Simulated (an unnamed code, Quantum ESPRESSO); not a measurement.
# Work function of Pb(110), 7 layers, part 3 of 6

How much energy does it take to lift an electron out of Pb(110), 7 layers, and how far do the settings matter?

Quantum ESPRESSO 7.5; plane-wave DFT, PBE, GBRV ultrasoft pseudopotentials; geometry and cross-check by the unnamed code with PAW datasets.

So far. Step 4 (Electrostatic potential): The vacuum is flat to 0.4 meV/Å, so its level is well defined. Inside the slab the curve depends on the local part of the pseudopotentials; only the vacuum level has a meaning of its own. Step 5 (Planar and running averages): Where the running mean is not flat inside, average.x's window, rounded to the grid, doesn't match the spacings there.

## Step 6: Density by pp.x

plot_num = 0 writes the valence density.

rho.in reads:

```
&inputpp
  prefix = 'scf'
  outdir = './out'
  filplot = 'rho.dat'
  plot_num = 0
/
```

On the command line:

```console
$ OMP_NUM_THREADS=1 mpirun -n 4 pp.x -in rho.in > rho.out
```

What it wrote:

```text
[banner, memory and clock lines left out]
Program POST-PROC v.7.5 starts

          URL

     ./out/scf.save/

     IMPORTANT: XC functional enforced from input :
     Exchange-correlation= PBE
                           (   1   4   3   4   0   0   0)
     Any further DFT definition will be discarded
     Please, verify this is what you really want

     Check: negative core charge=   -0.000007

     negative rho (up, down):  1.188E-01 0.000E+00

     Calling punch_plot, plot_num =   0
     Writing data to file  rho.dat
     Message from routine chdens:
     namelist plot not found or invalid, exiting
```

This step gave:

| Quantity | Value |
| --- | --- |
| electrons by integration | 98.00 e |

The valence density, planar mean oscillates, so the rows of the table below give means over windows of 2.5 Å about each position, cut where the curve ends. Its maxima inside the range that stand out by 2 % of the span (Å: e/Å³): 8.4: 0.609, 9.4: 0.620, 11.7: 0.602, 13.4: 0.604, 14.8: 0.602, 17.1: 0.620, 18.1: 0.609. Its minima: 8.8: 0.368, 10.6: 0.216, 12.4: 0.259, 14.1: 0.259, 15.9: 0.216, 17.7: 0.368.

Mean over planes. Valence density, planar mean against z; means over each step:

```tsv
z (Å)	valence density, planar mean (e/Å³)
2.5	5.7e-6
5.0	0.00171
7.5	0.305
10.0	0.443
12.5	0.494
15.0	0.403
17.5	0.532
20.0	0.0838
22.5	1.6e-4
25.0	6.7e-7
```

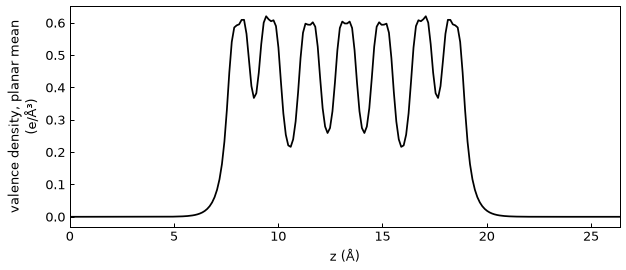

Valence density, planar mean, plotted against z.

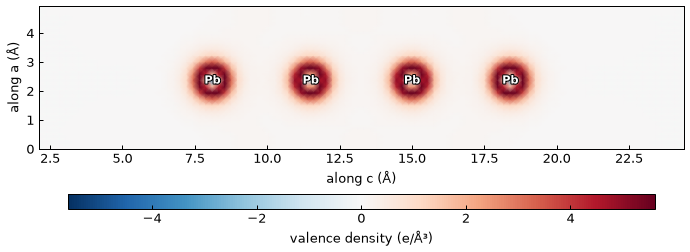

Valence density in the ca plane at fractional y = 0.000, with atoms of Pb within 0.2 Å of it. It is the smooth field of the valence electrons, not physical close to the nuclei. The map starts off the cell's origin, so that atoms lie inside it. The far vacuum is left out of the map.

The density integrates to 98.000 electrons, as the 98 of the input ask.

## Step 7: Projections on atomic orbitals

projwfc.x splits the states by atom and orbital; the spilling says how much the atomic basis misses.

pdos.in reads:

```
&projwfc
  prefix = 'scf'
  outdir = './out'
  filpdos = 'pdos'
  Emin = -4.779
  Emax = 7.221
  DeltaE = 0.1
  ngauss = 0
  degauss = 0.01
/
```

On the command line:

```console
$ OMP_NUM_THREADS=1 mpirun -n 4 projwfc.x -in pdos.in > pdos.out
```

What it wrote:

```text
[banner, memory and clock lines left out]
Program PROJWFC v.7.5 starts

          URL

     ./out/scf.save/

     IMPORTANT: XC functional enforced from input :
     Exchange-correlation= PBE
                           (   1   4   3   4   0   0   0)
     Any further DFT definition will be discarded
     Please, verify this is what you really want

     Check: negative core charge=   -0.000007

     negative rho (up, down):  1.188E-01 0.000E+00

     Gaussian broadening (read from input): ngauss,degauss=   0    0.010000

     Calling projwave ....
     one sub-group per band group will be used

     linear algebra parallelized on   4 procs

  Problem Sizes
  natomwfc =           63
  nx       =           32
  nbnd     =           59
  nkstot   =           20
  npwx     =         3348
  nkb      =          126

     Atomic states used for projection
     (read from pseudopotential files):

     state #   1: atom   1 (Pb ), wfc  1 (l=2 m= 1)
     state #   2: atom   1 (Pb ), wfc  1 (l=2 m= 2)
     state #   3: atom   1 (Pb ), wfc  1 (l=2 m= 3)
     state #   4: atom   1 (Pb ), wfc  1 (l=2 m= 4)
     state #   5: atom   1 (Pb ), wfc  1 (l=2 m= 5)
     state #   6: atom   1 (Pb ), wfc  2 (l=0 m= 1)
     state #   7: atom   1 (Pb ), wfc  3 (l=1 m= 1)
     state #   8: atom   1 (Pb ), wfc  3 (l=1 m= 2)
     state #   9: atom   1 (Pb ), wfc  3 (l=1 m= 3)
     state #  10: atom   2 (Pb ), wfc  1 (l=2 m= 1)
     state #  11: atom   2 (Pb ), wfc  1 (l=2 m= 2)
     state #  12: atom   2 (Pb ), wfc  1 (l=2 m= 3)
     state #  13: atom   2 (Pb ), wfc  1 (l=2 m= 4)
     state #  14: atom   2 (Pb ), wfc  1 (l=2 m= 5)
     state #  15: atom   2 (Pb ), wfc  2 (l=0 m= 1)
     state #  16: atom   2 (Pb ), wfc  3 (l=1 m= 1)
     state #  17: atom   2 (Pb ), wfc  3 (l=1 m= 2)
     state #  18: atom   2 (Pb ), wfc  3 (l=1 m= 3)
     state #  19: atom   3 (Pb ), wfc  1 (l=2 m= 1)
     state #  20: atom   3 (Pb ), wfc  1 (l=2 m= 2)
     state #  21: atom   3 (Pb ), wfc  1 (l=2 m= 3)
     state #  22: atom   3 (Pb ), wfc  1 (l=2 m= 4)
     state #  23: atom   3 (Pb ), wfc  1 (l=2 m= 5)
     state #  24: atom   3 (Pb ), wfc  2 (l=0 m= 1)
     state #  25: atom   3 (Pb ), wfc  3 (l=1 m= 1)
     state #  26: atom   3 (Pb ), wfc  3 (l=1 m= 2)
     state #  27: atom   3 (Pb ), wfc  3 (l=1 m= 3)
     state #  28: atom   4 (Pb ), wfc  1 (l=2 m= 1)
     state #  29: atom   4 (Pb ), wfc  1 (l=2 m= 2)
     state #  30: atom   4 (Pb ), wfc  1 (l=2 m= 3)
     state #  31: atom   4 (Pb ), wfc  1 (l=2 m= 4)
     state #  32: atom   4 (Pb ), wfc  1 (l=2 m= 5)
     state #  33: atom   4 (Pb ), wfc  2 (l=0 m= 1)
     state #  34: atom   4 (Pb ), wfc  3 (l=1 m= 1)
     state #  35: atom   4 (Pb ), wfc  3 (l=1 m= 2)
     state #  36: atom   4 (Pb ), wfc  3 (l=1 m= 3)
     state #  37: atom   5 (Pb ), wfc  1 (l=2 m= 1)
     state #  38: atom   5 (Pb ), wfc  1 (l=2 m= 2)
     state #  39: atom   5 (Pb ), wfc  1 (l=2 m= 3)
     state #  40: atom   5 (Pb ), wfc  1 (l=2 m= 4)
     state #  41: atom   5 (Pb ), wfc  1 (l=2 m= 5)
     state #  42: atom   5 (Pb ), wfc  2 (l=0 m= 1)
     state #  43: atom   5 (Pb ), wfc  3 (l=1 m= 1)
     state #  44: atom   5 (Pb ), wfc  3 (l=1 m= 2)
     state #  45: atom   5 (Pb ), wfc  3 (l=1 m= 3)
     state #  46: atom   6 (Pb ), wfc  1 (l=2 m= 1)
     state #  47: atom   6 (Pb ), wfc  1 (l=2 m= 2)
     state #  48: atom   6 (Pb ), wfc  1 (l=2 m= 3)
     state #  49: atom   6 (Pb ), wfc  1 (l=2 m= 4)
     state #  50: atom   6 (Pb ), wfc  1 (l=2 m= 5)
     state #  51: atom   6 (Pb ), wfc  2 (l=0 m= 1)
     state #  52: atom   6 (Pb ), wfc  3 (l=1 m= 1)
     state #  53: atom   6 (Pb ), wfc  3 (l=1 m= 2)
     state #  54: atom   6 (Pb ), wfc  3 (l=1 m= 3)
     state #  55: atom   7 (Pb ), wfc  1 (l=2 m= 1)
     state #  56: atom   7 (Pb ), wfc  1 (l=2 m= 2)
     state #  57: atom   7 (Pb ), wfc  1 (l=2 m= 3)
     state #  58: atom   7 (Pb ), wfc  1 (l=2 m= 4)
     state #  59: atom   7 (Pb ), wfc  1 (l=2 m= 5)
     state #  60: atom   7 (Pb ), wfc  2 (l=0 m= 1)
     state #  61: atom   7 (Pb ), wfc  3 (l=1 m= 1)
     state #  62: atom   7 (Pb ), wfc  3 (l=1 m= 2)
     state #  63: atom   7 (Pb ), wfc  3 (l=1 m= 3)

[... projections of each state ...]
Lowdin Charges:

     Atom #   1: total charge =  13.9622, s =  1.8326,
     Atom #   1: total charge =  13.9622, p =  2.1368, pz=  0.6877, px=  0.7137, py=  0.7355,
     Atom #   1: total charge =  13.9622, d =  9.9928, dz2=  1.9984, dxz=  1.9990, dyz=  1.9990, dx2-y2=  1.9984, dxy=  1.9979,
     Atom #   2: total charge =  13.9926, s =  1.8095,
     Atom #   2: total charge =  13.9926, p =  2.1917, pz=  0.7324, px=  0.7447, py=  0.7147,
     Atom #   2: total charge =  13.9926, d =  9.9913, dz2=  1.9991, dxz=  1.9978, dyz=  1.9984, dx2-y2=  1.9983, dxy=  1.9977,
     Atom #   3: total charge =  13.9758, s =  1.8207,
     Atom #   3: total charge =  13.9758, p =  2.1639, pz=  0.7295, px=  0.7084, py=  0.7260,
     Atom #   3: total charge =  13.9758, d =  9.9912, dz2=  1.9979, dxz=  1.9982, dyz=  1.9986, dx2-y2=  1.9984, dxy=  1.9982,
     Atom #   4: total charge =  13.9833, s =  1.8339,
     Atom #   4: total charge =  13.9833, p =  2.1580, pz=  0.7205, px=  0.7224, py=  0.7151,
     Atom #   4: total charge =  13.9833, d =  9.9914, dz2=  1.9985, dxz=  1.9979, dyz=  1.9985, dx2-y2=  1.9984, dxy=  1.9980,
     Atom #   5: total charge =  13.9758, s =  1.8207,
     Atom #   5: total charge =  13.9758, p =  2.1639, pz=  0.7295, px=  0.7084, py=  0.7260,
     Atom #   5: total charge =  13.9758, d =  9.9912, dz2=  1.9979, dxz=  1.9982, dyz=  1.9986, dx2-y2=  1.9984, dxy=  1.9982,
     Atom #   6: total charge =  13.9926, s =  1.8095,
     Atom #   6: total charge =  13.9926, p =  2.1917, pz=  0.7324, px=  0.7447, py=  0.7147,
     Atom #   6: total charge =  13.9926, d =  9.9913, dz2=  1.9991, dxz=  1.9978, dyz=  1.9984, dx2-y2=  1.9983, dxy=  1.9977,
     Atom #   7: total charge =  13.9622, s =  1.8326,
     Atom #   7: total charge =  13.9622, p =  2.1368, pz=  0.6877, px=  0.7137, py=  0.7355,
     Atom #   7: total charge =  13.9622, d =  9.9928, dz2=  1.9984, dxz=  1.9990, dyz=  1.9990, dx2-y2=  1.9984, dxy=  1.9979,
     Spilling Parameter:   0.0016
```

Numbers from this step:

```
spilling of the projection : 0.0016
```

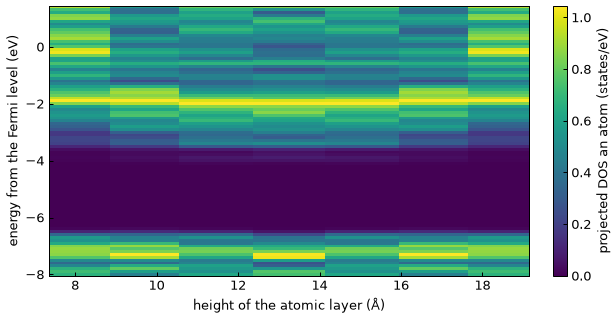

Projected DOS an atom over height of the atomic layer and energy from the Fermi level. Columns are the atomic layers from the bottom up.

The atomic orbitals miss 0.2 % of the occupied states; for empty states the projections can miss much more.

## Step 8: Self-consistent run: open boundaries by the effective screening medium

The effective screening medium with bc1 puts vacuum on both sides and removes the images along the normal. The slab must sit about z = 0, symmetry is kept, and the .esm1 file holds the planar potential.

esm.in reads:

```
&control
  prefix = 'esm'
  outdir = './out'
  pseudo_dir = './pseudo'
  calculation = 'scf'
  tprnfor = .true.
/
&system
  ibrav = 0
  nat = 7
  ntyp = 1
  ecutwfc = 40
  ecutrho = 200
  occupations = 'smearing'
  smearing = 'mv'
  degauss = 0.02
  assume_isolated = 'esm'
  esm_bc = 'bc1'
/
&electrons
  conv_thr = 1e-07
  mixing_beta = 0.4
  electron_maxstep = 120
  mixing_mode = 'local-TF'
/
ATOMIC_SPECIES
  Pb  207.2000  pb_pbe_v1.uspp.F.UPF
CELL_PARAMETERS angstrom
  4.95000000000000 0.00000000000000 0.00000000000000
  0.00000000000000 3.50017856690000 0.00000000000000
  0.00000000000000 0.00000000000000 26.50053570060000
ATOMIC_POSITIONS crystal
  Pb  0.000000000000 0.000000000000 -0.194140740138
  Pb  0.500000000000 0.500000000000 -0.137195035615
  Pb  0.000000000000 0.000000000000 -0.066039770790
  Pb  0.500000000000 0.500000000000 -0.000000000790
  Pb  0.000000000000 0.000000000000 0.066039769210
  Pb  0.500000000000 0.500000000000 0.137195036137
  Pb  0.000000000000 0.000000000000 0.194140740138
K_POINTS automatic
  6 8 1 0 0 0
```

On the command line:

```console
$ OMP_NUM_THREADS=1 mpirun -n 4 pw.x -nk 2 -in esm.in > esm.out
```

What it wrote:

```text
[banner, memory and clock lines left out]
Program PWSCF v.7.5 starts
[citation notice left out]

[...]
Message from routine setup:
[...]
bravais-lattice index     =            0
     lattice parameter (alat)  =       9.3541  a.u.
     unit-cell volume          =    3098.4654 (a.u.)^3
     number of atoms/cell      =            7
     number of atomic types    =            1
     number of electrons       =        98.00
     number of Kohn-Sham states=           59
     kinetic-energy cutoff     =      40.0000  Ry
     charge density cutoff     =     200.0000  Ry
     scf convergence threshold =      1.0E-07
     mixing beta               =       0.4000
     number of iterations used =            8  local-TF  mixing
     Exchange-correlation= SLA  PW   PBE  PBE
                           (   1   4   3   4   0   0   0)

     Effective Screening Medium Method
     Boundary Conditions: Vacuum-Slab-Vacuum
     total charge in unit cell        =   0.0000
     grid points for fit at edges     =        4

[...]
PseudoPot. # 1 for Pb read from file:
     ./pseudo/pb_pbe_v1.uspp.F.UPF
     Pseudo is Ultrasoft + core correction, Zval = 14.0
     Generated by new atomic code, or converted to UPF format
     Using radial grid of  899 points,  6 beta functions with:
                l(1) =   0
                l(2) =   0
                l(3) =   1
                l(4) =   1
                l(5) =   2
                l(6) =   2
     Q(r) pseudized with  6 coefficients,  rinner =    1.000   1.000   1.000
                                                       1.000   1.000

     atomic species   valence    mass     pseudopotential
     Pb               14.00   207.20000     Pb( 1.00)

      8 Sym. Ops., with inversion, found

[...]
number of k points=    20  Marzari-Vanderbilt smearing, width (Ry)=  0.0200
[...]
Dense  grid:   147895 G-vectors     FFT dimensions: (  45,  30, 225)

     Smooth grid:   105955 G-vectors     FFT dimensions: (  40,  27, 216)

     Check: negative core charge=   -0.000007

     Initial potential from superposition of free atoms

     starting charge      97.9835, renormalised to      98.0000

     negative rho (up, down):  1.130E-01 0.000E+00
     Starting wfcs are   63 randomized atomic wfcs

     Self-consistent Calculation

     iteration #  1     ecut=    40.00 Ry     beta= 0.40
     Davidson diagonalization with overlap
     ethr =  1.00E-02,  avg # of iterations =  1.0

     Threshold (ethr) on eigenvalues was too large:
     Diagonalizing with lowered threshold

     Davidson diagonalization with overlap
     c_bands:  2 eigenvalues not converged
     c_bands:  3 eigenvalues not converged
     c_bands:  2 eigenvalues not converged
     c_bands:  2 eigenvalues not converged
     c_bands:  1 eigenvalues not converged
     ethr =  1.69E-05,  avg # of iterations = 19.7

     negative rho (up, down):  1.108E-01 0.000E+00

     total energy              =   -1149.05020726 Ry
     estimated scf accuracy    <       0.08745237 Ry

     iteration #  2     ecut=    40.00 Ry     beta= 0.40
[...]
negative rho (up, down):  1.074E-01 0.000E+00

[...]
total energy              =   -1149.03655023 Ry
     estimated scf accuracy    <       0.05905881 Ry

     iteration #  3     ecut=    40.00 Ry     beta= 0.40
[...]
c_bands:  2 eigenvalues not converged
     c_bands:  2 eigenvalues not converged
[...]
negative rho (up, down):  1.088E-01 0.000E+00

[...]
total energy              =   -1149.04338147 Ry
     estimated scf accuracy    <       0.00473654 Ry

     iteration #  4     ecut=    40.00 Ry     beta= 0.40
[...]
c_bands:  3 eigenvalues not converged
     c_bands:  3 eigenvalues not converged
     c_bands:  1 eigenvalues not converged
     c_bands:  3 eigenvalues not converged
     c_bands:  4 eigenvalues not converged
[...]
negative rho (up, down):  1.094E-01 0.000E+00

[...]
total energy              =   -1149.04584635 Ry
     estimated scf accuracy    <       0.00318922 Ry

     iteration #  5     ecut=    40.00 Ry     beta= 0.40
[...]
c_bands:  1 eigenvalues not converged
     c_bands:  1 eigenvalues not converged
     c_bands:  1 eigenvalues not converged
     c_bands:  3 eigenvalues not converged
[...]
negative rho (up, down):  1.131E-01 0.000E+00

[...]
total energy              =   -1149.04697547 Ry
     estimated scf accuracy    <       0.00281392 Ry

     iteration #  6     ecut=    40.00 Ry     beta= 0.40
[...]
c_bands:  2 eigenvalues not converged
     c_bands:  2 eigenvalues not converged
     c_bands:  1 eigenvalues not converged
     c_bands:  2 eigenvalues not converged
[...]
negative rho (up, down):  1.118E-01 0.000E+00

[...]
total energy              =   -1149.04713916 Ry
     estimated scf accuracy    <       0.00300151 Ry

[...]
iteration # 21     ecut=    40.00 Ry     beta= 0.40
[...]
negative rho (up, down):  1.161E-01 0.000E+00

[...]
total energy              =   -1149.04305716 Ry
     estimated scf accuracy    <       0.00000420 Ry

     iteration # 22     ecut=    40.00 Ry     beta= 0.40
[...]
negative rho (up, down):  1.164E-01 0.000E+00

[...]
total energy              =   -1149.04298601 Ry
     estimated scf accuracy    <       0.00000418 Ry

     iteration # 23     ecut=    40.00 Ry     beta= 0.40
[...]
negative rho (up, down):  1.167E-01 0.000E+00

[...]
total energy              =   -1149.04310456 Ry
     estimated scf accuracy    <       0.00000174 Ry

     iteration # 24     ecut=    40.00 Ry     beta= 0.40
[...]
c_bands:  1 eigenvalues not converged
     c_bands:  1 eigenvalues not converged
[...]
negative rho (up, down):  1.166E-01 0.000E+00

[...]
End of self-consistent calculation

          k = 0.0000 0.0000 0.0000 ( 13283 PWs)   bands (ev):

   -20.9296 -20.8643 -20.8596 -20.8202 -20.8174 -20.7922 -20.7848 -20.7809
   -20.7673 -20.7526 -20.7357 -20.7345 -20.7274 -20.7224 -20.7018 -20.7015
   -20.6755 -20.6701 -20.6594 -20.6482 -20.6450 -20.6346 -20.6332 -20.6330
   -20.6055 -20.6012 -20.5594 -20.5576 -20.5569 -20.5219 -20.5217 -20.5108
   -20.4886 -20.4390 -20.4364 -15.2013 -14.6649 -13.7938 -12.3516 -11.0566
   -10.4651 -10.3892  -6.6675  -6.0093  -5.2729  -5.0259  -4.9681  -3.8149
    -3.7733  -3.1426  -2.4833  -1.7592  -1.3665  -1.0089  -0.7536  -0.5160
    -0.2985   0.1924   0.6015

          k = 0.0000 0.1768 0.0000 ( 13305 PWs)   bands (ev):

   -20.8945 -20.8471 -20.8325 -20.8224 -20.8214 -20.7905 -20.7758 -20.7758
   -20.7610 -20.7571 -20.7443 -20.7366 -20.7337 -20.7296 -20.7106 -20.6872
   -20.6802 -20.6763 -20.6642 -20.6623 -20.6435 -20.6361 -20.6295 -20.6160
   -20.5961 -20.5850 -20.5831 -20.5489 -20.5464 -20.5224 -20.5164 -20.4943
   -20.4906 -20.4475 -20.4399 -15.0017 -14.4667 -13.5998 -12.1733 -10.9217
   -10.3913 -10.3546  -6.4206  -5.7722  -5.2286  -4.9317  -4.7498  -3.7929
    -3.6373  -2.9666  -2.8302  -2.3020  -2.2140  -1.7359  -1.3260  -0.9051
    -0.3296  -0.1662   0.0955

[...]
the Fermi energy is    -3.7127 ev

!    total energy              =   -1149.04306964 Ry
     estimated scf accuracy    <       0.00000008 Ry
     smearing contrib. (-TS)   =       0.00013713 Ry
     internal energy E=F+TS    =   -1149.04320677 Ry

     The total energy is F=E-TS. E is the sum of the following terms:
     one-electron contribution =   14751.54297757 Ry
     hartree contribution      =   -7354.33729981 Ry
     xc contribution           =    -443.60377819 Ry
     ewald contribution        =   -8102.64510635 Ry

     convergence has been achieved in  24 iterations

     negative rho (up, down):  1.166E-01 0.000E+00

     Forces acting on atoms (cartesian axes, Ry/au):

     atom    1 type  1   force =     0.00000000    0.00000000    0.00008334
     atom    2 type  1   force =     0.00000000    0.00000000    0.00003429
     atom    3 type  1   force =     0.00000000    0.00000000   -0.00820965
     atom    4 type  1   force =     0.00000000    0.00000000    0.00000000
     atom    5 type  1   force =     0.00000000    0.00000000    0.00820965
     atom    6 type  1   force =     0.00000000    0.00000000   -0.00003429
     atom    7 type  1   force =     0.00000000    0.00000000   -0.00008334

     Total force =     0.011611     Total SCF correction =     0.001642
     SCF correction compared to forces is large: reduce conv_thr to get better values

[...]
```

Read from the output:

- Fermi energy: -3.713 eV
- vacuum line at the lower end of the cell, over the Fermi level: 3.713 eV
- vacuum line at the upper end of the cell, over the Fermi level: 3.713 eV

The potential energy, planar mean oscillates, so the rows of the table below give means over windows of 2.5 Å about each position, cut where the curve ends. Its maxima inside the range that stand out by 2 % of the span (Å: eV): -4.4: -6.58, -2.7: -2.51, -0.8: -3.94, 0.8: -3.94, 2.7: -2.51, 4.4: -6.58. Its minima: -5.1: -9.09, -3.6: -9.18, -1.8: -8.96, 0.0: -9.12, 1.8: -8.96, 3.6: -9.18, 5.1: -9.09.

Electrostatic potential energy of an electron; zero at the Fermi level. Table of potential energy, planar mean by z; means over each step:

```tsv
z (Å)	potential energy, planar mean (eV)
-12.5	3.71
-10.0	3.71
-7.5	3.38
-5.0	-6.15
-2.5	-6.46
0.0	-6.08
2.5	-6.46
5.0	-6.15
7.5	3.38
10.0	3.71
12.5	3.71
```

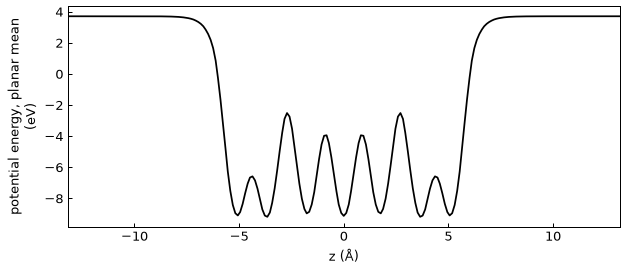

Potential energy, planar mean, plotted against z.

The vacuum levels are read from the outermost 0.7 Å of the cell on either side.

The run needed 24 iterations to bring the estimated error under 1e-07 Ry; the largest force on any atom, held or free, is 0.21 eV/Å.

The upper level is 3.713 eV against 3.710 eV from the periodic run.

(Continued in part 4 of 6.)

[Logs are printed without paths, hosts, clocks, repeated set-up lines and the standing remarks that a program may print on its own settings, such as how far it seeks lower states.]

[Hosts, paths, dates, database ids (printed as entryN), source tags and the programs' standing remarks are cut or masked in the printed files.]

[Maps of the electrostatic potential energy from the unnamed code leave out the sawtooth potential of an applied field or a dipole correction, so their vacuum need not be flat; planar profiles and work functions include it.]
